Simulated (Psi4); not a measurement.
# SiH4S2 (SMILES S[SiH2]S): a chain of runs, part 2 of 2

Psi4 1.11. The steps go on from the part before.

## 4. The doublet cation: a geometry optimisation at UB97-3c/def2-mTZVP (density fitting) (run 3)

Input file h4s2si.in:

```
memory 1600 MB

molecule geom {
  1 2
  S     -1.480900    -0.928800    -0.522832
  Si     0.003027     0.420416     0.256892
  S      1.595820    -0.694353     1.145309
  H     -1.828177    -0.124625    -1.550511
  H      0.444955     1.285639    -0.860729
  H     -0.491167     1.256094     1.370316
  H      1.897668    -1.389401     0.028038
  symmetry c1
}

set globals {
  reference uks
}

energy_value, wavefunction = opt("b97-3c", return_wfn=True)
print_variables()
```

The run is started by

```bash
$ psi4 -i h4s2si.in -o h4s2si.out -n 1
```

h4s2si.out:

```text
Psi4 1.11 release

gradient() will perform analytic gradient computation.

   => Loading Basis Set <=

    Name: DEF2-MTZVP
    Role: ORBITAL
    Keyword: BASIS

   => B973C: Empirical Dispersion <=

        s6 =       1.000000
        s8 =       1.500000
        a1 =       0.370000
        a2 =       4.100000
        s9 =       1.000000

         ---------------------------------------------------------
                                   SCF
                              UKS Reference
                        1 Threads,   1525 MiB Core
         ---------------------------------------------------------

  ==> Geometry <==

    Molecular point group: c1
    Full point group: C1

    Geometry (in Angstrom), charge = 1, multiplicity = 2:

       Center              X                  Y                   Z               Mass
    ------------   -----------------  -----------------  -----------------  -----------------
         S           -1.520319326212    -0.521328384041    -0.794509666351    31.972071174400
         SI          -0.036392326212     0.827887615959    -0.014785666351    27.976926534650
         S            1.556400673788    -0.286881384041     0.873631333649    31.972071174400
         H           -1.867596326212     0.282846615959    -1.822188666351     1.007825032230
         H            0.405535673788     1.693110615959    -1.132406666351     1.007825032230
         H           -0.530586326212     1.663565615959     1.098638333649     1.007825032230
         H            1.858248673788    -0.981929384041    -0.243639666351     1.007825032230

  Running in c1 symmetry.

  Rotational constants: A =      0.40669  B =      0.08035  C =      0.06970 [cm^-1]
  Rotational constants: A =  12192.23239  B =   2408.83466  C =   2089.46076 [MHz]
  Nuclear repulsion =  194.097576562441731

  Charge       = 1
  Multiplicity = 2
  Electrons    = 49
  Nalpha       = 25
  Nbeta        = 24

  ==> Algorithm <==

  SCF Algorithm Type is DF.
  DIIS enabled.
  MOM disabled.
  Fractional occupation disabled.
  Guess Type is SAD.
  Energy threshold   = 1.00e-08
  Density threshold  = 1.00e-08
  Integral threshold = 1.00e-12

  ==> Primary Basis <==

  Basis Set: DEF2-MTZVP
    Blend: DEF2-MTZVP
    Number of shells: 42
    Number of basis functions: 78
    Number of Cartesian functions: 81
    Spherical Harmonics?: true
    Max angular momentum: 2

  ==> DFT Potential <==

   => LibXC <=

    Version 7.1.2

   => Composite Functional: B973C <=

    Deriv               =              1
    GGA                 =           TRUE
    Meta                =          FALSE

    Exchange Hybrid     =          FALSE
    MP2 Hybrid          =          FALSE

   => Exchange-Correlation Functionals <=

   => LibXC Density Thresholds  <==

    XC_GGA_XC_B97_3C:  1.00E-14

   => Molecular Quadrature <=

    Radial Scheme          =       TREUTLER
    Pruning Scheme         =           NONE
    Nuclear Scheme         =       TREUTLER

    Blocking Scheme        =         OCTREE
    BS radius alpha        =              1
    Pruning alpha          =              1
    Radial Points          =             75
    Spherical Points       =            302
    Total Points           =         151236
    Total Blocks           =           1204
    Max Points             =            256
    Max Functions          =             75
    Weights Tolerance      =       1.00E-15

   => Loading Basis Set <=

    Name: (DEF2-MTZVP AUX)
    Role: JKFIT
    Keyword: DF_BASIS_SCF

  ==> Integral Setup <==

  DFHelper Memory: AOs need 0.023 GiB; user supplied 0.856 GiB.
  SCF_SUBTYPE=INCORE selected. In-core MEM_DF algorithm will be used.
  Using in-core AOs.

  ==> MemDFJK: Density-Fitted J/K Matrices <==

    J tasked:                   Yes
    K tasked:                    No
    wK tasked:                   No
    Memory [MiB]:               877
    Algorithm:                 Core
    Schwarz Cutoff:           1E-12
    Mask sparsity (%):       2.9257
    Fitting Condition:        1E-10

   => Auxiliary Basis Set <=

  Basis Set: (DEF2-MTZVP AUX)
    Blend: DEF2-UNIVERSAL-JKFIT
    Number of shells: 138
    Number of basis functions: 456
    Number of Cartesian functions: 545
    Spherical Harmonics?: true
    Max angular momentum: 4

  Cached 100.0% of DFT collocation blocks in 0.261 [GiB].

  Minimum eigenvalue in the overlap matrix is 7.7445479938E-03.
  Reciprocal condition number of the overlap matrix is 1.5700074543E-03.
    Using symmetric orthogonalization.

  ==> Pre-Iterations <==

  SCF Guess: Superposition of Atomic Densities via on-the-fly atomic UHF (no occupation information).

   -------------------------
    Irrep   Nso     Nmo
   -------------------------
     A         78      78
   -------------------------
    Total      78      78
   -------------------------

  ==> Iterations <==

                           Total Energy        Delta E     RMS |[F,P]|

[... 6 lines left out ...]
   @DF-UKS iter   6: -1087.81179603178839   -7.33217e-03   7.74233e-04 ADIIS/DIIS
[... 6 lines left out ...]
   @DF-UKS iter  13: -1087.81576768984200   -3.53589e-09   2.82972e-07 DIIS
[... 14 lines left out ...]
   @S^2 Observed:                7.542123493E-01
[... 52 lines left out ...]
    Two-Electron Energy =                 670.7445411170510852
[... 29 lines left out ...]
 Dipole Z            :          1.2157428           -1.9665422           -0.7507994
[... 274 lines left out ...]
                           Total Energy        Delta E     RMS |[F,P]|
[... 7 lines left out ...]
   @DF-UKS iter   6: -1087.81899748291607   -2.63592e-05   1.69381e-05 DIIS
[... 6 lines left out ...]
   @DF-UKS iter  13: -1087.81899933939440   -2.50111e-12   4.04092e-09 DIIS
[... 15 lines left out ...]
    Final Occupation by Irrep:
[... 15 lines left out ...]
    VV10 Nonlocal Energy =                  0.0000000000000000
[... 125 lines left out ...]
	Measures of convergence in internal coordinates in au.
[... 123 lines left out ...]
   @DF-UKS iter   2: -1087.80295405891229    1.88512e-02   1.83566e-03 ADIIS/DIIS
[... 6 lines left out ...]
   @DF-UKS iter   9: -1087.82362098056137   -9.20113e-09   6.21922e-07 DIIS
[... 14 lines left out ...]
   @S^2 Expected:                7.500000000E-01
[... 16 lines left out ...]
    One-Electron Energy =               -1878.2252635609365825
[... 29 lines left out ...]
 Dipole Y            :         -1.7072059            2.1876929            0.4804869
[... 182 lines left out ...]
    Weights Tolerance      =       1.00E-15
[... 43 lines left out ...]
   @DF-UKS iter   5: -1087.82632411673649   -4.54264e-05   2.66324e-05 DIIS
[... 6 lines left out ...]
   @DF-UKS iter  12: -1087.82632733933883   -2.50111e-12   6.04816e-09 DIIS
[... 15 lines left out ...]
    Final Occupation by Irrep:
[... 15 lines left out ...]
    VV10 Nonlocal Energy =                  0.0000000000000000
[... 125 lines left out ...]
	Measures of convergence in internal coordinates in au.
[... 123 lines left out ...]
   @DF-UKS iter   2: -1087.82711077565250    4.78537e-05   1.27710e-04 ADIIS/DIIS
[... 6 lines left out ...]
   @DF-UKS iter   9: -1087.82719869923130   -2.75122e-11   4.99620e-08 DIIS
[... 14 lines left out ...]
   @S   Expected:                5.000000000E-01
[... 16 lines left out ...]
    DFT Exchange-Correlation Energy =     -73.2962371630071203
[... 73 lines left out ...]
    Weights Tolerance      =       1.00E-15
[... 175 lines left out ...]
   @DF-UKS iter   0: -1087.83946336932331   -1.08784e+03   4.52605e-04
[... 6 lines left out ...]
   @DF-UKS iter   7: -1087.82754908792003   -2.30125e-09   3.15218e-07 DIIS
[... 14 lines left out ...]
   @S^2 Observed:                7.548850983E-01
[... 16 lines left out ...]
    Two-Electron Energy =                 673.9414198091649268
[... 29 lines left out ...]
 Dipole Z            :          1.3079562           -2.1181493           -0.8101930
[... 201 lines left out ...]
                           Total Energy        Delta E     RMS |[F,P]|
[... 7 lines left out ...]
   @DF-UKS iter   6: -1087.82756514565426   -2.14072e-09   2.79498e-07 DIIS
[... 14 lines left out ...]
   @S^2 Observed:                7.548736190E-01
[... 16 lines left out ...]
    Two-Electron Energy =                 674.0834080244977713
[... 29 lines left out ...]
 Dipole Z            :          1.3101826           -2.1200084           -0.8098257
[... 201 lines left out ...]
                           Total Energy        Delta E     RMS |[F,P]|
[... 7 lines left out ...]
   @DF-UKS iter   6: -1087.82756616627648   -6.27324e-10   1.53848e-07 DIIS
[... 14 lines left out ...]
   @S^2 Observed:                7.548734254E-01
[... 16 lines left out ...]
    Two-Electron Energy =                 674.0775375225491644
[... 29 lines left out ...]
 Dipole Z            :          1.3107145           -2.1226002           -0.8118857
[... 201 lines left out ...]
                           Total Energy        Delta E     RMS |[F,P]|
[... 7 lines left out ...]
   @DF-UKS iter   6: -1087.82756648181157   -7.70797e-11   3.91614e-08 DIIS
[... 14 lines left out ...]
   @S   Expected:                5.000000000E-01
[... 52 lines left out ...]
    DFT Exchange-Correlation Energy =     -73.3048352708501625
[... 73 lines left out ...]
    Weights Tolerance      =       1.00E-15
[... 1 line left out ...]
  -Total Gradient:
     Atom            X                  Y                   Z
    ------   -----------------  -----------------  -----------------
       1        0.000022759314     0.000013667467    -0.000052175571
       2        0.000044714835    -0.000028600124     0.000003443765
       3        0.000001525747     0.000036278973    -0.000067237806
       4        0.000024254755     0.000025272325    -0.000060721440
       5        0.000007225604     0.000036271321    -0.000014652055
       6       -0.000005098808    -0.000007864002    -0.000017742691
       7        0.000029525457     0.000030648509    -0.000057803850

	total time  =          1 seconds =       0.02 minutes

    			-----------------------------------------

    			 OPTKING 3.0: for geometry optimizations

    			        with contributions from

    			-----------------------------------------

	                            ===> Fragment 1 <==

	 Z (Atomic Numbers)          Masses                          Geom
	      16.000000            31.972071         -2.80440461 -0.59187769 -1.08572958
	      14.000000            27.976927          0.21753035  1.97762807  0.08154785
	      16.000000            31.972071          2.54081375 -1.27125753  1.14923541
	       1.000000             1.007825         -1.97300874 -0.89902783 -3.48815046
	       1.000000             1.007825          1.28231596  3.43825307 -2.02132229
	       1.000000             1.007825         -0.58379610  3.27409473  2.38997863
	       1.000000             1.007825          3.59802220 -1.60590620 -1.15889856

	 - Coordinate -           - BOHR/RAD -       - ANG/DEG -
	 R(1,2)           =         4.134850           2.188069
	 R(1,4)           =         2.560700           1.355064
	 R(2,3)           =         4.134351           2.187804
[... 16 lines of this table left out ...]
	 D(6,2,3,7)       =         3.444816         197.373399

	        --- Internal Coordinate Step in ANG or DEG, aJ/ANG or AJ/DEG ---
	-------------------------------------------------------------------------------
	           Coordinate      Previous         Force          Change          New
	           ----------      --------        ------          ------        ------
	               R(1,2)       2.18807       -0.00004       -0.00001       2.18806
	               R(1,4)       1.35506       -0.00005       -0.00001       1.35505
	               R(2,3)       2.18780        0.00030        0.00011       2.18791
[... 16 lines of this table left out ...]
	           D(6,2,3,7)     197.37340        0.00000        0.00443     197.37783
	-------------------------------------------------------------------------------

	                                 ==> Convergence Check <==

	Measures of convergence in internal coordinates in au.

	Criteria marked as inactive (o), active & met (*), and active & unmet ( ).

	----------------------------------------------------------------------------------------------
	   Step    Total Energy     Delta E     Max Force     RMS Force      Max Disp      RMS Disp
	----------------------------------------------------------------------------------------------
	  Convergence Criteria     1.00e-06 *    3.00e-04 *             o    1.20e-03 *             o
	----------------------------------------------------------------------------------------------
	     9   -1087.82756648   -3.15e-07 *    3.60e-05 *    1.12e-05 o    5.50e-04 *    2.02e-04 o  ~
	----------------------------------------------------------------------------------------------

Next Geometry in Ang
	Fragment 1 (Ang)

	    S  -1.4839593457  -0.3134217039  -0.5744744824
	   Si   0.1150401838   1.0465255136   0.0430547771
	    S   1.3445712800  -0.6727140805   0.6082379435
	    H  -1.0442089621  -0.4753776615  -1.8459141452
	    H   0.6785136225   1.8193953301  -1.0697636767
	    H  -0.3088834936   1.7325126486   1.2647031969
	    H   1.9041134285  -0.8498655593  -0.6131124122

    Final optimized geometry and variables:
    Molecular point group: c1
    Full point group: C1

    Geometry (in Angstrom), charge = 1, multiplicity = 2:

    S           -1.484027009667    -0.313208185998    -0.574543349462
    SI           0.115112106376     1.046515703990     0.043153264836
    S            1.344540732511    -0.672720515990     0.608149188391
    H           -1.044071262416    -0.475745036993    -1.845849732689
    H            0.678572384403     1.819445168813    -1.069637689125
    H           -0.308931591845     1.732576318959     1.264722224478
    H            1.903991354098    -0.849808965649    -0.613262705511

  Variable Map:
  ----------------------------------------------------------------------------
  "B973C DISPERSION CORRECTION ENERGY" =>      -0.017647522858
  "CURRENT ENERGY"                     =>   -1087.827566481818
  "CURRENT REFERENCE ENERGY"           =>   -1087.827566481818
  "DD SOLVATION ENERGY"                =>       0.000000000000
  "DFT FUNCTIONAL TOTAL ENERGY"        =>   -1087.798748559460
  "DFT TOTAL ENERGY"                   =>   -1087.827566481818
  "DFT VV10 ENERGY"                    =>       0.000000000000
  "DFT XC ENERGY"                      =>     -73.304835270850
  "DISPERSION CORRECTION ENERGY"       =>      -0.017647522858
  "GRID ELECTRONS ALPHA"               =>      24.999991542843
  "GRID ELECTRONS BETA"                =>      23.999991336517
  "GRID ELECTRONS TOTAL"               =>      48.999982879359
  "NUCLEAR REPULSION ENERGY"           =>     197.458312276306
  "ONE-ELECTRON ENERGY"                =>   -1886.038206032729
  "OPTIMIZATION ITERATIONS"            =>       9.000000000000
  "PCM POLARIZATION ENERGY"            =>       0.000000000000
  "PE ENERGY"                          =>       0.000000000000
  "SCF ITERATION ENERGY"               =>   -1087.827566481818
  "SCF ITERATIONS"                     =>       8.000000000000
  "SCF TOTAL ENERGY"                   =>   -1087.827566481818
  "TWO-ELECTRON ENERGY"                =>     674.085980467813
  "XC GRID RADIAL POINTS"              =>      75.000000000000
  "XC GRID SPHERICAL POINTS"           =>     302.000000000000
  "XC GRID TOTAL POINTS"               =>  151095.000000000000

  Array Variable Map:
  ----------------------------------------------------------------------------
  "-D GRADIENT"                        =>      -0.004874732381 ... -0.003344909301 7 by 3
  "B973C DISPERSION CORRECTION GRADIENT" =>      -0.001435061371 ... -0.000032954835 7 by 3
  "CURRENT DIPOLE"                     =>       0.401262277053 ... -0.811178558292 1 by 3
  "CURRENT GRADIENT"                   =>       0.000022759314 ... -0.000057803850 7 by 3
  "DFT TOTAL GRADIENT"                 =>       0.000022759314 ... -0.000057803850 7 by 3
  "DISPERSION CORRECTION GRADIENT"     =>      -0.001435061371 ... -0.000032954835 7 by 3
  "SCF DIPOLE"                         =>       0.401262277053 ... -0.811178558292 1 by 3
  "SCF TOTAL ENERGIES"                 =>   -1087.827487942729 ... -1087.827566481818 1 by 9
  "SCF TOTAL GRADIENT"                 =>       0.000022759314 ... -0.000057803850 7 by 3

    Psi4 run time: 0:00:50.47

[set-up sections that repeat, and orbital energies of the middle runs, are left out above]
```

The script printed:

```text
Optimizer: Optimization complete!
```

It took 52 s on 1 thread of Intel Xeon 6975P-C (Granite Rapids), shared host; peak memory 0.56 GiB.

Steps, from the record of the run:

```tsv
step	energy from the first frame kept (eV)	largest force (eV/Å)
0	0.0000	1.0613
1	-0.0879	0.7936
2	-0.2137	0.3582
3	-0.2873	0.6889
4	-0.3111	0.4057
5	-0.3206	0.0634
6	-0.3210	0.0178
7	-0.3211	0.0066
8	-0.3211	0.0039
```

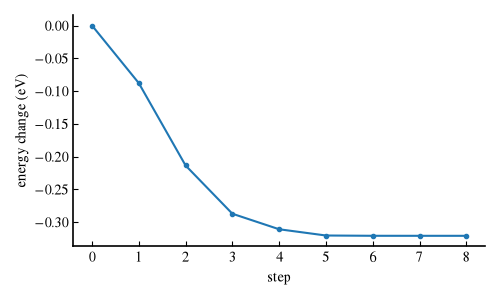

Energy along the run.

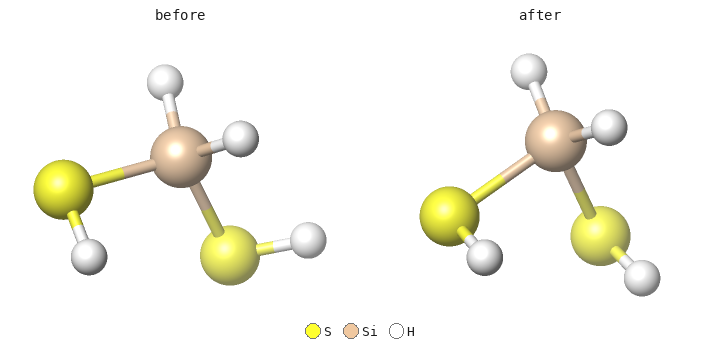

Before and after, at one scale.

After the run. Bond lengths: S1–Si2 2.188 Å, Si2–S3 2.188 Å, S1–H4 1.355 Å, Si2–H5 1.467 Å, Si2–H6 1.464 Å, S3–H7 1.355 Å. Angles: S1–Si2–S3 89.7°, S1–Si2–H5 113.2°, S1–Si2–H6 108.4°, S3–Si2–H5 113.2°, S3–Si2–H6 108.4°, Si2–S1–H4 95.9°, Si2–S3–H7 95.9°, H5–Si2–H6 119.8°.

## 5. The energy at B97-3c/def2-mTZVP (density fitting) (run 4)

Input file h4s2si.xyz:

```xyz
7
H4S2Si
S     -1.444608    -0.720680    -0.302866
Si     0.154531     0.639044     0.314831
S      1.383960    -1.080192     0.879827
H     -1.004652    -0.883217    -1.574172
H      0.717992     1.411974    -0.797960
H     -0.269512     1.325105     1.536400
H      1.943411    -1.257281    -0.341585
```

Input file job.py:

```python
import psi4

psi4.set_memory(1600000000)
psi4.set_num_threads(1)
psi4.core.set_output_file('run.log', False)

with open('h4s2si.xyz') as f:
    atoms = ''.join(f.readlines()[2:])
mol = psi4.geometry('0 1\n' + atoms + '')

energy_value = psi4.energy("b97-3c")
print(f'b97-3c energy: {energy_value:.10f} Eh')
```

The run is started by

```bash
$ python job.py
```

run.log, cut to the lines that bear on the results:

```text
[...]
  Running in c1 symmetry.
[...]
  Nuclear repulsion =  197.458297778716087
[...]
  Multiplicity = 1
[...]
  Nalpha       = 25
  Nbeta        = 25
[...]
    Number of basis functions: 78
[...]
   @DF-RKS iter   1: -1087.97500938059602   -8.34252e-02   7.35897e-03 DIIS/ADIIS
[...]
   @DF-RKS iter   9: -1088.12832139417537   -9.76229e-09   3.34805e-07 DIIS
[...]
    Orbital Energies [Eh]
    ---------------------
    Doubly Occupied:
       1A    -88.021511     2A    -88.021471     3A    -65.452867
       4A     -7.713880     5A     -7.713836     6A     -5.744643
       7A     -5.744600     8A     -5.740808     9A     -5.740765
      10A     -5.733438    11A     -5.733395    12A     -5.147895
      13A     -3.563290    14A     -3.561595    15A     -3.559885
      16A     -0.686143    17A     -0.650071    18A     -0.496152
      19A     -0.396659    20A     -0.370055    21A     -0.349200
      22A     -0.311444    23A     -0.287855    24A     -0.245000
      25A     -0.191043
[...]
  @DF-RKS Final Energy: -1088.12832139417537
   => Energetics <=
    Nuclear Repulsion Energy =            197.4582977787160871
    One-Electron Energy =               -1897.7668763200417743
    Two-Electron Energy =                 685.8108516627697782
    DFT Exchange-Correlation Energy =     -73.6017766009647829
    Empirical Dispersion Energy =          -0.0288179146545805
    VV10 Nonlocal Energy =                  0.0000000000000000
    Total Energy =                      -1088.1283213941753729
[...]
 Multipole Moments:
 ------------------------------------------------------------------------------------
     Multipole            Electronic (a.u.)      Nuclear  (a.u.)        Total (a.u.)
 ------------------------------------------------------------------------------------
 L = 1.  Multiply by 2.5417464519 to convert [e a0] to [Debye]
 Dipole X            :         -0.7937054            1.1515062            0.3578008
 Dipole Y            :         -1.4093434            2.0840432            0.6746999
 Dipole Z            :          1.4720755           -2.1206291           -0.6485536
 Magnitude           :                                                    1.0019297
[...]
```

The script printed:

```text
b97-3c energy: -1088.1283213942 Eh
```

Wall time 5.7 s (1 thread of Intel Xeon 6975P-C (Granite Rapids), shared host); peak memory 0.51 GiB.

## 6. Outcome

This closing draws on all 2 parts.

| quantity | value |
| --- | --- |
| run 1, B97-3c/def2-mTZVP: total energy at the end | -1088.15166 Eh |
| run 1, B97-3c/def2-mTZVP: dipole moment | 1.86 D |
| run 1, B97-3c/def2-mTZVP: HOMO energy | -6.29 eV |
| run 1, B97-3c/def2-mTZVP: LUMO energy | -0.83 eV |
| run 1, B97-3c/def2-mTZVP: HOMO–LUMO gap | 5.45 eV |
| doublet cation, run 2: total energy | -1087.81577 Eh |
| doublet cation, run 2: HOMO energy (highest over α and β) | -12.33 eV |
| doublet cation, run 2: LUMO energy (lowest over α and β) | -11.99 eV |
| doublet cation, run 2: ⟨S²⟩ | 0.754 |
| doublet cation, run 3: total energy at the end | -1087.82757 Eh |
| doublet cation, run 3: HOMO energy (highest over α and β) | -12.34 eV |
| doublet cation, run 3: LUMO energy (lowest over α and β) | -11.18 eV |
| doublet cation, run 3: ⟨S²⟩ | 0.755 |
| run 4, B97-3c/def2-mTZVP: total energy | -1088.12832 Eh |
| run 4, B97-3c/def2-mTZVP: dipole moment | 2.55 D |
| run 4, B97-3c/def2-mTZVP: HOMO energy | -5.20 eV |
| run 4, B97-3c/def2-mTZVP: LUMO energy | -1.19 eV |
| run 4, B97-3c/def2-mTZVP: HOMO–LUMO gap | 4.00 eV |
| adiabatic ionisation energy (to the doublet cation, no zero-point term) | 8.819 eV |

The adiabatic ionisation energy (to the doublet cation, no zero-point term) is 8.82 eV (203 kcal/mol). The optimisation (run 1, B97-3c/def2-mTZVP) took 7 steps and changed the energy by -0.006 eV. The optimisation (doublet cation, run 3) took 9 steps and changed the energy by -0.321 eV.
